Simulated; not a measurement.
# P on Ni(111): change of the work function, part 2 of 4

Aim: the work function of Ni(111) at several coverages of P (fcc site), and the dipole that each adsorbate carries.

Plane-wave DFT, PBE, built-in PAW.

So far, work function, upper face (eV): step 2 (the clean slab) 5.07.

## Step 3: Adsorbate added, k-mesh 4×4×1, coverage 0.111 ML

System of this step: Ni36P (P/Ni(111)). The cell holds 37 atoms: 36 Ni and 1 P. Its edges and angles: a = 7.467 Å, b = 7.467 Å, c = 25.959 Å, α = 90.0°, β = 90.0°, γ = 60.0°. Vacuum lies along c.

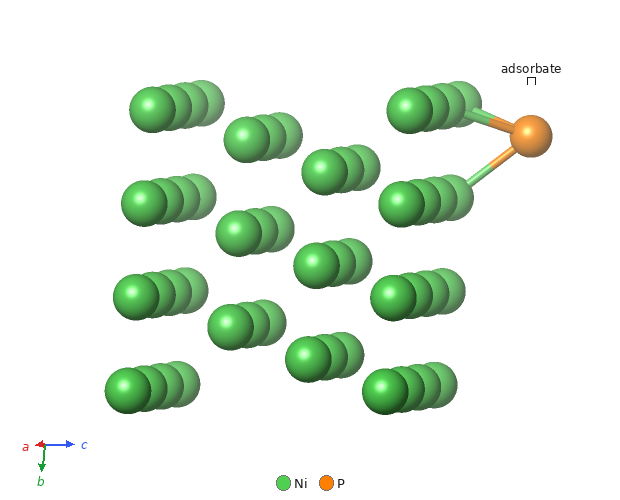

The cell of this step (nickel green, phosphorus orange). Bonds to atoms that aren't drawn are left out. Some periodic images of atoms are drawn too.

The clean slab as it ended is repeated in the plane and the adsorbate is set on one face; the cell's size fixes the coverage, and the k-mesh shrinks with it to keep the sampling density about even. Adsorbate and upper layers relax, since the dipole depends on the height.

The input, input.yaml:

```yaml
crystal:
  lattice:
    - [7.4670476093, 0.0, 0.0]
    - [3.7335238046, 6.4666529209, 0.0]
    - [0.0, 0.0, 25.9592788557]
  atoms:
    - { symbol: Ni, position: [0.0, 0.0, 0.346696842], spin: 0.7 }
    - { symbol: Ni, position: [0.1111111111, 0.1111111111, 0.4249837989], spin: 0.72 }
    - { symbol: Ni, position: [0.2222222222, 0.2222222222, 0.5030104016], spin: 0.72 }
    - { symbol: Ni, position: [0.0, 0.0, 0.5802536445], spin: 0.7 }
    - { symbol: Ni, position: [0.0, 0.3333333333, 0.346696842], spin: 0.7 }
    - { symbol: Ni, position: [0.1111111111, 0.4444444444, 0.4249837989], spin: 0.72 }
    - { symbol: Ni, position: [0.2222222222, 0.5555555556, 0.5030104016], spin: 0.72 }
    - { symbol: Ni, position: [0.0, 0.3333333333, 0.5802536445], spin: 0.7 }
    - { symbol: Ni, position: [0.0, 0.6666666667, 0.346696842], spin: 0.7 }
    - { symbol: Ni, position: [0.1111111111, 0.7777777778, 0.4249837989], spin: 0.72 }
    - { symbol: Ni, position: [0.2222222222, 0.8888888889, 0.5030104016], spin: 0.72 }
    - { symbol: Ni, position: [0.0, 0.6666666667, 0.5802536445], spin: 0.7 }
    - { symbol: Ni, position: [0.3333333333, 0.0, 0.346696842], spin: 0.7 }
    - { symbol: Ni, position: [0.4444444444, 0.1111111111, 0.4249837989], spin: 0.72 }
    - { symbol: Ni, position: [0.5555555556, 0.2222222222, 0.5030104016], spin: 0.72 }
    - { symbol: Ni, position: [0.3333333333, 0.0, 0.5802536445], spin: 0.7 }
    - { symbol: Ni, position: [0.3333333333, 0.3333333333, 0.346696842], spin: 0.7 }
    - { symbol: Ni, position: [0.4444444444, 0.4444444444, 0.4249837989], spin: 0.72 }
    - { symbol: Ni, position: [0.5555555556, 0.5555555556, 0.5030104016], spin: 0.72 }
    - { symbol: Ni, position: [0.3333333333, 0.3333333333, 0.5802536445], spin: 0.7 }
    - { symbol: Ni, position: [0.3333333333, 0.6666666667, 0.346696842], spin: 0.7 }
    - { symbol: Ni, position: [0.4444444444, 0.7777777778, 0.4249837989], spin: 0.72 }
    - { symbol: Ni, position: [0.5555555556, 0.8888888889, 0.5030104016], spin: 0.72 }
    - { symbol: Ni, position: [0.3333333333, 0.6666666667, 0.5802536445], spin: 0.7 }
    - { symbol: Ni, position: [0.6666666667, 0.0, 0.346696842], spin: 0.7 }
    - { symbol: Ni, position: [0.7777777778, 0.1111111111, 0.4249837989], spin: 0.72 }
    - { symbol: Ni, position: [0.8888888889, 0.2222222222, 0.5030104016], spin: 0.72 }
    - { symbol: Ni, position: [0.6666666667, 0.0, 0.5802536445], spin: 0.7 }
    - { symbol: Ni, position: [0.6666666667, 0.3333333333, 0.346696842], spin: 0.7 }
    - { symbol: Ni, position: [0.7777777778, 0.4444444444, 0.4249837989], spin: 0.72 }
    - { symbol: Ni, position: [0.8888888889, 0.5555555556, 0.5030104016], spin: 0.72 }
    - { symbol: Ni, position: [0.6666666667, 0.3333333333, 0.5802536445], spin: 0.7 }
    - { symbol: Ni, position: [0.6666666667, 0.6666666667, 0.346696842], spin: 0.7 }
    - { symbol: Ni, position: [0.7777777778, 0.7777777778, 0.4249837989], spin: 0.72 }
    - { symbol: Ni, position: [0.8888888889, 0.8888888889, 0.5030104016], spin: 0.72 }
    - { symbol: Ni, position: [0.6666666667, 0.6666666667, 0.5802536445], spin: 0.7 }
    - { symbol: P, position: [0.1111111111, 0.1111111111, 0.653303158] }
magnetization:
  spin_polarized: true
kpoints:
  mp_grid: { grid: [4, 4, 1] }
hamiltonian:
  xc: pbe
scf:
  occupations: { method: fermi_dirac, width: 0.1 }
  convergence: { dr2_threshold: 1.0e-08 }
efield:
  axis: 3
  dipole_correction: true
  ramp_position: 0.97
  ramp_width: 0.06
relax:
  f_tol: 0.02
  max_steps: 60
  constraints:
    - { sites: [0, 1, 4, 5, 8, 9, 12, 13, 16, 17, 20, 21, 24, 25, 28, 29, 32, 33] }
output:
  write_potential: true
  write_density: true
  volumetric_format: npy
```

The run is started by

```bash
> dft run input.yaml --threads 4 --pin off --max-ram 16384MiB --backend cpu --events-out ev --progress --plain --runs-dir out
```

Numbers of over 12 decimals in the logs are rounded to 6 here.

Output:

```text
[...]
Crystal: 37 atoms, lattice volume = 1253.491 Å³
Basis set: ecut = 420 eV, 24531 PW (Γ), exchange–correlation on 100×100×360 points (8 copies of the dense FFT grid, shifted against one another)
Bands: 408, of which v1, the nominal top of the filled ones, is band 327 counted from 1 (326 counted from 0)
Symmetry: 6 space group operations
k-points: 4 of 16 (time reversal used)
[...]
Starting moments: Σ|m| = 25.56 μB on 36 of 37 sites
[...]
SCF iter   1: F=—  HF=-210941.899278 eV  |F-HF|=—  |Δ(HF+E_count)|=         —  Δρ=2.72e-2 (↑1.13e-2 ↓2.72e-2)  dr2=3.02e1  dr2_m=2.16e0  M=26.572 μB ∫|m|=28.135 μB  β_m=1.00  ethr=3.10e-3  p=-0.000 e·Å  D=-3.20e-7 V/Å  ΔV_dip=0.00 eV  dr2_dipole=5.94e-1  V_vac-E_F(+/−)=7.21/7.21 eV  ⟨swp⟩=8.2  Hψ=15524  notcnv=0  defer=348
[...]
SCF iter  21: F=-210975.761862 eV  HF=-210975.761862 eV  |F-HF|=1.89e-9  |Δ(HF+E_count)|=   2.53e-9  Δρ=9.40e-8 (↑3.85e-8 ↓9.40e-8)  dr2=2.34e-10  dr2_m=2.15e-11  M=23.193 μB ∫|m|=26.573 μB  ethr=1.00e-12  p=-0.025 e·Å  D=-3.58e-3 V/Å  ΔV_dip=0.09 eV  dr2_dipole=1.56e-11  V_vac-E_F(+/−)=5.17/5.07 eV  ⟨swp⟩=7.0  Hψ=16922  notcnv=0
SCF 1 converged in 21 iterations: F = -210975.761862 eV  dr2 = 2.34e-10
[...]
relax step   1: F+E_penalty+E_count = -210975.76186170 eV  Δ(F+E_penalty+E_count) = +0.000e0 eV  max|allowed force component| = 3.199e0 eV/Å  Δτ_max = 0.0000 Å  (21 SCF iters, accepted)
[...]
SCF iter  16: F=-210976.201131 eV  HF=-210976.201131 eV  |F-HF|=0.00e0  |Δ(HF+E_count)|=   1.89e-9  Δρ=1.65e-7 (↑4.64e-8 ↓1.65e-7)  dr2=4.22e-10  dr2_m=6.65e-11  M=22.848 μB ∫|m|=26.207 μB  ethr=1.00e-12  p=-0.021 e·Å  D=-3.02e-3 V/Å  ΔV_dip=0.08 eV  dr2_dipole=7.89e-12  V_vac-E_F(+/−)=5.15/5.07 eV  ⟨swp⟩=6.0  Hψ=17567  notcnv=0
SCF 2 converged in 16 iterations: F = -210976.201131 eV  dr2 = 4.22e-10
relax step   2: F+E_penalty+E_count = -210976.20113086 eV  Δ(F+E_penalty+E_count) = -4.393e-1 eV  max|allowed force component| = 1.927e0 eV/Å  Δτ_max = 0.1592 Å  (16 SCF iters, accepted)
SCF iter   1: F=—  HF=-210976.386258 eV  |F-HF|=—  |Δ(HF+E_count)|=         —  Δρ=2.84e-3 (↑2.84e-3 ↓1.54e-3)  dr2=1.33e-1  dr2_m=2.83e-2  M=22.545 μB ∫|m|=25.928 μB  β_m=1.00  ethr=1.07e-4  p=-0.021 e·Å  D=-3.02e-3 V/Å  ΔV_dip=0.08 eV  dr2_dipole=5.29e-6  V_vac-E_F(+/−)=5.15/5.07 eV  ⟨swp⟩=7.6  Hψ=10347  notcnv=0  defer=379
[...]
SCF iter  14: F=-210976.367504 eV  HF=-210976.367504 eV  |F-HF|=2.04e-9  |Δ(HF+E_count)|=   7.33e-9  Δρ=4.30e-7 (↑2.74e-7 ↓4.30e-7)  dr2=5.15e-9  dr2_m=1.83e-10  M=22.408 μB ∫|m|=25.761 μB  ethr=1.09e-12  p=-0.014 e·Å  D=-2.08e-3 V/Å  ΔV_dip=0.05 eV  dr2_dipole=1.06e-10  V_vac-E_F(+/−)=5.13/5.08 eV  ⟨swp⟩=6.4  Hψ=19874  notcnv=0
SCF 3 converged in 14 iterations: F = -210976.367504 eV  dr2 = 5.15e-9
[...]
relax step   3: F+E_penalty+E_count = -210976.36750415 eV  Δ(F+E_penalty+E_count) = -1.664e-1 eV  max|allowed force component| = 7.838e-1 eV/Å  Δτ_max = 0.1868 Å  (14 SCF iters, accepted)
[...]
relax step   4: F+E_penalty+E_count = -210976.38971004 eV  Δ(F+E_penalty+E_count) = -2.221e-2 eV  max|allowed force component| = 5.616e-2 eV/Å  Δτ_max = 0.0525 Å  (15 SCF iters, accepted)
SCF iter   1: F=—  HF=-210976.390769 eV  |F-HF|=—  |Δ(HF+E_count)|=         —  Δρ=1.50e-4 (↑1.39e-4 ↓1.50e-4)  dr2=3.65e-4  dr2_m=1.40e-4  M=22.511 μB ∫|m|=25.867 μB  β_m=1.00  ethr=8.28e-7  p=-0.019 e·Å  D=-2.73e-3 V/Å  ΔV_dip=0.07 eV  dr2_dipole=1.25e-5  V_vac-E_F(+/−)=5.15/5.08 eV  ⟨swp⟩=3.2  Hψ=5993  notcnv=0  defer=385
[...]
SCF iter  11: F=-210976.390369 eV  HF=-210976.390369 eV  |F-HF|=7.57e-10  |Δ(HF+E_count)|=   7.54e-9  Δρ=4.55e-7 (↑1.72e-7 ↓4.55e-7)  dr2=4.96e-9  dr2_m=3.19e-10  M=22.505 μB ∫|m|=25.861 μB  ethr=1.00e-12  p=-0.019 e·Å  D=-2.78e-3 V/Å  ΔV_dip=0.07 eV  dr2_dipole=8.01e-12  V_vac-E_F(+/−)=5.15/5.08 eV  ⟨swp⟩=6.5  Hψ=17936  notcnv=0
SCF 5 converged in 11 iterations: F = -210976.390369 eV  dr2 = 4.96e-9
[...]
relax step   5: F+E_penalty+E_count = -210976.39036891 eV  Δ(F+E_penalty+E_count) = -6.589e-4 eV  max|allowed force component| = 1.360e-2 eV/Å  Δτ_max = 0.0047 Å  (11 SCF iters, accepted)
NSCF: frozen V_eff on 4 k-points
[...]
SCF converged after 11 iterations
Magnetization: 22.5048 μB (337.7524 up, 315.2476 down)
Absolute magnetization: 25.8867 μB (∫|ρ↑−ρ↓|, with the PAW one-centre terms)
[...]
Per-site moments (μB) at R_I (Å): [(0.709489, 1.026719), (0.743198, 1.024878), (0.672643, 1.024878), (0.295117, 0.882779), (0.709489, 1.026719), (0.709242, 1.021569), (0.709288, 1.013777), (0.295117, 0.882779), (0.708201, 1.026719), (0.709242, 1.021569), (0.672643, 1.024878), (0.675522, 1.013335), (0.709489, 1.026719), (0.709242, 1.021569), (0.709288, 1.013777), (0.295117, 0.882779), (0.699096, 1.026719), (0.721591,  [...]
Free energy (F): -210976.390369 eV
[...]
Internal energy: -210974.282841 eV  (E = F + TS)
E sigma→0 (E₀):  -210975.336605 eV
Entropy (-TS):   -2.107528 eV (-56.960 meV/atom)
Fermi energy:    2.383405 eV
Dipole field:    D = -0.002782 V/Å  (p = -0.019270 e·Å, saw-weighted, corrected)
Work function:   Φ+ = 5.1479 eV   Φ− = 5.0757 eV
[...]
--- Forces (eV/Å), atoms counted from 1 ---
  atom   1  Ni     0.00490594     0.00283244     0.14413439
  atom   2  Ni     0.00000000    -0.00000000    -0.09591855
  atom   3  Ni    -0.00762528    -0.00440246     0.00333693
  atom   4  Ni    -0.00251184    -0.00145021     0.01360250
  atom   5  Ni     0.00000000    -0.00566489     0.14413439
  atom   6  Ni    -0.00073336    -0.00039842    -0.12211726
  atom   7  Ni    -0.00141189     0.00081516     0.00174991
  atom   8  Ni    -0.00000000     0.00290043     0.01360250
  atom   9  Ni     0.01164179    -0.00672139     0.16266443
  atom  10  Ni    -0.00002163     0.00083432    -0.12211726
  atom  11  Ni    -0.00000000     0.00880492     0.00333693
  atom  12  Ni     0.00154849    -0.00089402    -0.00544105
  atom  13  Ni    -0.00490594     0.00283244     0.14413439
  atom  14  Ni    -0.00071172    -0.00043589    -0.12211726
  atom  15  Ni     0.00000000    -0.00163032     0.00174991
  atom  16  Ni     0.00251184    -0.00145021     0.01360250
  atom  17  Ni    -0.00219369    -0.00126653     0.13961827
  atom  18  Ni     0.00000000    -0.00000000    -0.13018916
  atom  19  Ni     0.00141189     0.00081516     0.00174991
  atom  20  Ni     0.00172030     0.00099322    -0.00495162
  atom  21  Ni    -0.00000000     0.00253306     0.13961827
  atom  22  Ni     0.00002163     0.00083432    -0.12211726
  atom  23  Ni    -0.00478652     0.00276350    -0.00581296
  atom  24  Ni     0.00000000    -0.00198643    -0.00495162
  atom  25  Ni    -0.00000000     0.01344278     0.16266443
  atom  26  Ni     0.00071172    -0.00043589    -0.12211726
  atom  27  Ni     0.00762528    -0.00440246     0.00333693
  atom  28  Ni    -0.00000000     0.00178805    -0.00544105
  atom  29  Ni     0.00219369    -0.00126653     0.13961827
  atom  30  Ni     0.00073336    -0.00039842    -0.12211726
  atom  31  Ni     0.00000000    -0.00552699    -0.00581296
  atom  32  Ni    -0.00172030     0.00099322    -0.00495162
  atom  33  Ni    -0.01164179    -0.00672139     0.16266443
  atom  34  Ni     0.00000000    -0.00000000    -0.37689965
  atom  35  Ni     0.00478652     0.00276350    -0.00581296
  atom  36  Ni    -0.00154849    -0.00089402    -0.00544105
  atom  37  P      0.00000000    -0.00000000    -0.01098228
  max |Σ_I F_I| component: 9.21e-6 eV/Å
--- Band table (eV; the first three rows and the last of 8) ---
  k-point 0 ↑: bands = [... 323 lower, 1.6161, 1.6286, 1.6297, 1.6297, 1.6372, 1.6372, 1.6505, 1.6608, ... 77 higher]
  k-point 1 ↑: bands = [... 323 lower, 1.7079, 1.7233, 1.7360, 1.7551, 1.7662, 1.7707, 1.7807, 1.7838, ... 77 higher]
  k-point 2 ↑: bands = [... 323 lower, 1.7719, 1.7730, 1.7771, 1.7853, 1.8288, 1.8363, 1.8472, 1.8510, ... 77 higher]
  k-point 3 ↓: bands = [... 323 lower, 2.5538, 2.5693, 2.5952, 2.5991, 2.6166, 2.6426, 2.6546, 2.6816, ... 77 higher]
--- Relaxed structure (5 steps of the walk, 5 accepted, 0 SCFs on fresh bases) ---
  F+E_penalty+E_count = -210976.39036891 eV   max|allowed force component| = 1.360e-2 eV/Å
  atoms:
    - { symbol: Ni, position: [1.1111113280699718e-11, 1.111111328069972e-11, 0.346697] }
    - { symbol: Ni, position: [0.111111, 0.111111, 0.424984] }
    - { symbol: Ni, position: [0.222039, 0.222039, 0.503125] }
    - { symbol: Ni, position: [-0.00296957, -0.00296957, 0.582249] }
    - { symbol: Ni, position: [1.1111084274872951e-11, 0.333333, 0.346697] }
    - { symbol: Ni, position: [0.111111, 0.444444, 0.424984] }
    - { symbol: Ni, position: [0.222235, 0.555549, 0.503220] }
    - { symbol: Ni, position: [-0.00296957, 0.339272, 0.582249] }
    - { symbol: Ni, position: [-2.2222224060897133e-11, 0.666667, 0.346697] }
    - { symbol: Ni, position: [0.111111, 0.777778, 0.424984] }
    - { symbol: Ni, position: [0.222039, 0.889255, 0.503125] }
    - { symbol: Ni, position: [-0.000831426, 0.667082, 0.579870] }
    - { symbol: Ni, position: [0.333333, 1.111111328069972e-11, 0.346697] }
    - { symbol: Ni, position: [0.444444, 0.111111, 0.424984] }
    - { symbol: Ni, position: [0.555549, 0.222235, 0.503220] }
    - { symbol: Ni, position: [0.339272, -0.00296957, 0.582249] }
    - { symbol: Ni, position: [0.333333, 0.333333, 0.346697] }
    - { symbol: Ni, position: [0.444444, 0.444444, 0.424984] }
    - { symbol: Ni, position: [0.555549, 0.555549, 0.503220] }
    - { symbol: Ni, position: [0.334629, 0.334629, 0.580876] }
    - { symbol: Ni, position: [0.333333, 0.666667, 0.346697] }
    - { symbol: Ni, position: [0.444444, 0.777778, 0.424984] }
    - { symbol: Ni, position: [0.556301, 0.888516, 0.502615] }
    - { symbol: Ni, position: [0.334629, 0.664075, 0.580876] }
    - { symbol: Ni, position: [0.666667, -2.22222043069289e-11, 0.346697] }
    - { symbol: Ni, position: [0.777778, 0.111111, 0.424984] }
    - { symbol: Ni, position: [0.889255, 0.222039, 0.503125] }
    - { symbol: Ni, position: [0.667082, -0.000831426, 0.579870] }
    - { symbol: Ni, position: [0.666667, 0.333333, 0.346697] }
    - { symbol: Ni, position: [0.777778, 0.444444, 0.424984] }
    - { symbol: Ni, position: [0.888516, 0.556301, 0.502615] }
    - { symbol: Ni, position: [0.664075, 0.334629, 0.580876] }
    - { symbol: Ni, position: [0.666667, 0.666667, 0.346697] }
    - { symbol: Ni, position: [0.777778, 0.777778, 0.424984] }
    - { symbol: Ni, position: [0.888516, 0.888516, 0.502615] }
    - { symbol: Ni, position: [0.667082, 0.667082, 0.579870] }
    - { symbol: P, position: [0.111111, 0.111111, 0.641963] }
```

Elapsed: 21 min, on 4 threads of Arm Neoverse V2, shared host; peak memory 10 GiB.

Step by step:

| step | energy less that of the first step (eV) | largest force component (eV/Å) |
| --- | --- | --- |
| 1 | 0.0000 | 3.1991 |
| 2 | -0.4393 | 1.9268 |
| 3 | -0.6056 | 0.7838 |
| 4 | -0.6278 | 0.0562 |
| 5 | -0.6285 | 0.0136 |

The run keeps the 6 symmetry operations that it works with, so distortions that break them were not tested.

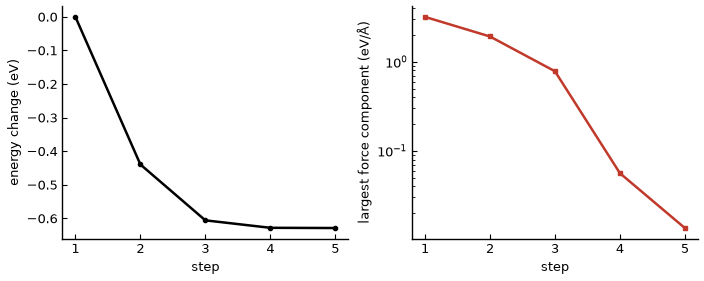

Energy and largest force along the relaxation.

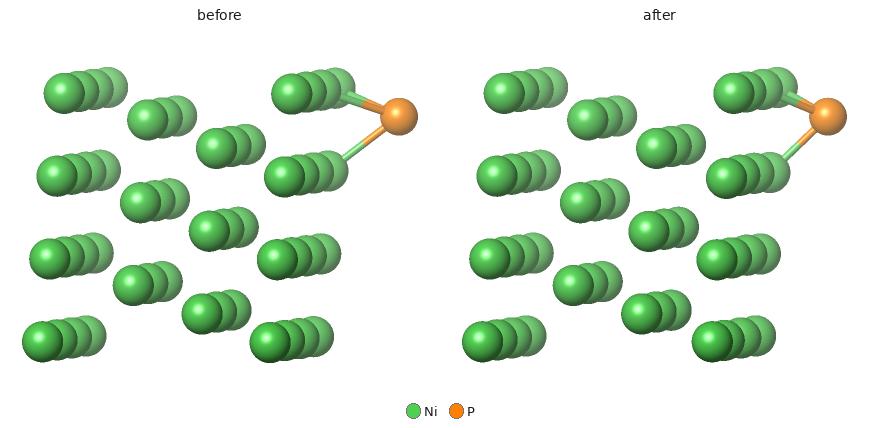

The structure before and after the relaxation, drawn at the same scale. Bonds to atoms that aren't drawn are left out.

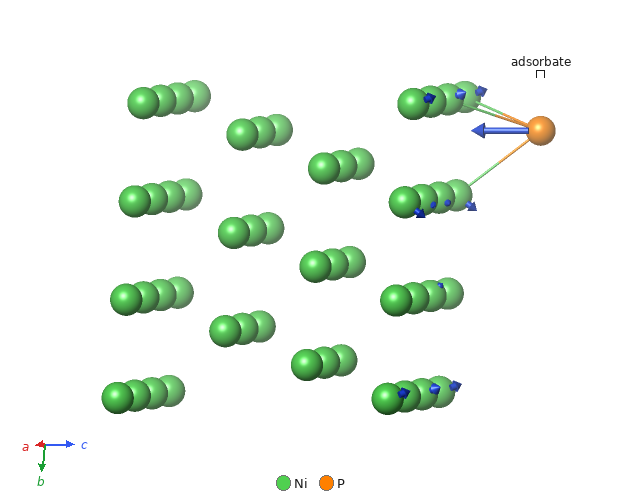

Displacements in the relaxation, exaggerated; the longest in the cell stands for 0.29 Å. Bonds to atoms that aren't drawn are left out. Some periodic images of atoms are drawn too.

The atoms that moved most (Å):

| atom | dx | dy | dz | length |
| --- | --- | --- | --- | --- |
| P37 | 0.000 | 0.000 | -0.294 | 0.294 |
| Ni16 | 0.033 | -0.019 | 0.052 | 0.064 |
| Ni4 | -0.033 | -0.019 | 0.052 | 0.064 |
| Ni8 | 0.000 | 0.038 | 0.052 | 0.064 |
| Ni32 | -0.015 | 0.008 | 0.016 | 0.023 |
| Ni24 | 0.000 | -0.017 | 0.016 | 0.023 |
| Ni20 | 0.015 | 0.008 | 0.016 | 0.023 |
| Ni31 | 0.000 | 0.005 | -0.010 | 0.011 |

The relaxed structure:

```xyz
37
Lattice="7.4670 0.0000 0.0000 3.7335 6.4667 0.0000 0.0000 0.0000 25.9593" Properties=species:S:1:pos:R:3
Ni    0.0000    0.0000    9.0000
Ni    1.2445    0.7185   11.0323
Ni    2.4870    1.4359   13.0608
Ni   -0.0333   -0.0192   15.1148
Ni    1.2445    2.1556    9.0000
Ni    2.4890    2.8741   11.0323
Ni    3.7336    3.5925   13.0632
Ni    1.2445    2.1940   15.1148
Ni    2.4890    4.3111    9.0000
Ni    3.7335    5.0296   11.0323
Ni    4.9780    5.7505   13.0608
Ni    2.4844    4.3138   15.0530
Ni    2.4890    0.0000    9.0000
Ni    3.7335    0.7185   11.0323
Ni    4.9780    1.4371   13.0632
Ni    2.5223   -0.0192   15.1148
Ni    3.7335    2.1556    9.0000
Ni    4.9780    2.8741   11.0323
Ni    6.2225    3.5925   13.0632
Ni    3.7480    2.1639   15.0791
Ni    4.9780    4.3111    9.0000
Ni    6.2225    5.0296   11.0323
Ni    7.4712    5.7457   13.0475
Ni    4.9780    4.2943   15.0791
Ni    4.9780    0.0000    9.0000
Ni    6.2225    0.7185   11.0323
Ni    7.4691    1.4359   13.0608
Ni    4.9780   -0.0054   15.0530
Ni    6.2225    2.1556    9.0000
Ni    7.4670    2.8741   11.0323
Ni    8.7116    3.5974   13.0475
Ni    6.2080    2.1639   15.0791
Ni    7.4670    4.3111    9.0000
Ni    8.7116    5.0296   11.0323
Ni    9.9519    5.7457   13.0475
Ni    7.4717    4.3138   15.0530
P     1.2445    0.7185   16.6649
```

This step gave:

- energy at zero smearing: -210975.3366 eV
- total moment: 22.50 μB
- work function, upper face: 5.148 eV
- work function, lower face: 5.076 eV
- dipole along the normal: -0.01927 e·Å
- step between the vacuum levels: 0.07219 eV

Running mean over 2.032 Å of the planar mean; the ramp of the sawtooth is left out. Table of electron's electrostatic potential energy less the Fermi level by z:

| z (Å) | electron's electrostatic potential energy less the Fermi level (eV) |
| --- | --- |
| 4 | 5.08 |
| 5 | 5.07 |
| 6 | 5.02 |
| 7 | 4.39 |
| 8 | -3.19 |
| 9 | -10.0 |
| 10 | -10.3 |
| 11 | -10.4 |
| 12 | -10.5 |
| 13 | -10.4 |
| 14 | -10.4 |
| 15 | -10.3 |
| 16 | -5.48 |
| 17 | 2.63 |
| 18 | 4.55 |
| 19 | 5.11 |
| 20 | 5.15 |
| 21 | 5.15 |
| 22 | 5.15 |

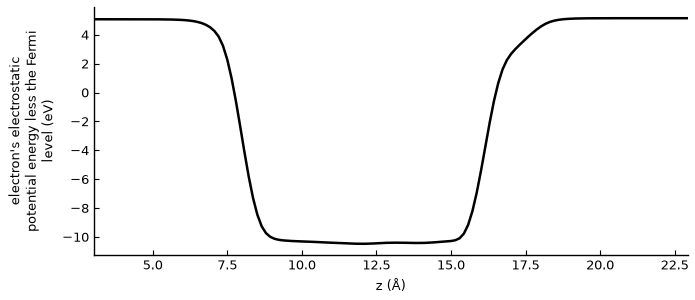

Electron's electrostatic potential energy less the Fermi level against z.

[end of part 2 of 4]

[Logs are printed without paths, hosts, clocks, repeated set-up lines and the standing remarks that a program may print on its own settings, such as how far it seeks lower states.]

[Hosts, paths, dates, database ids (printed as entryN), source tags and the programs' standing remarks are cut or masked in the printed files.]

[Maps of the electrostatic potential energy from the program leave out the sawtooth potential of an applied field or a dipole correction, so their vacuum need not be flat; planar profiles and work functions include it.]
